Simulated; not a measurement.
# Into the barrier: Hf/SiC/TaN

The density of states of Hf/SiC/TaN, layer by layer along the current (PBE). Dotted lines bound the barrier, the dashed one is the Fermi level; the scale's end colour stands for higher values too. The parts are Hf hcp (0001), SiC wurtzite (0001) and TaN rock salt (111). To fit on one net, parts of the stack are strained in the plane by up to 3.4 %. Spin–orbit coupling is left out. The stack stands between vacuum, so its outermost layers are free surfaces.

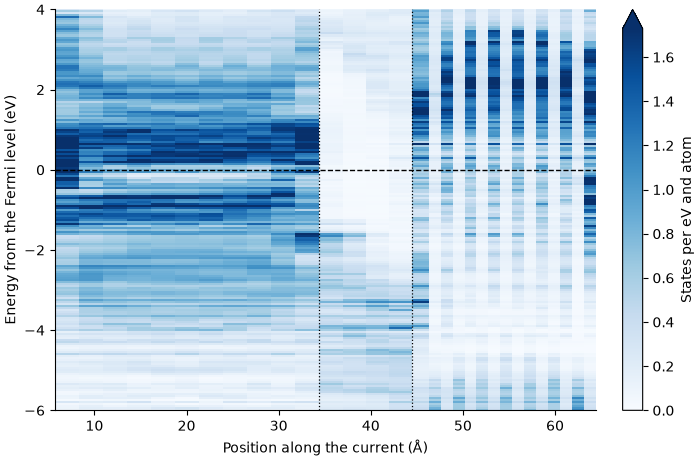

Within 0.15 eV of the Fermi level the layers inside the left electrode have 0.57 to 0.94 states per eV and atom and those inside the right one about 0.15 (N) and about 0.71 (Ta); the barrier's first layer has 0.055 (C/Si), its last one 0.079 (C/Si), and those between them 0.018 to 0.026. Only some of the empty bands were computed, so the map stops below the last of them and may lack states near its top.

Run time: 2 min on 4 threads of Intel Xeon 6975P-C (Granite Rapids), shared host (SCF, transmission and DOS, PBE, Hf11Ta8Si4C4N7, 34 atoms, k-mesh 12×12×1, cutoff 420 eV).
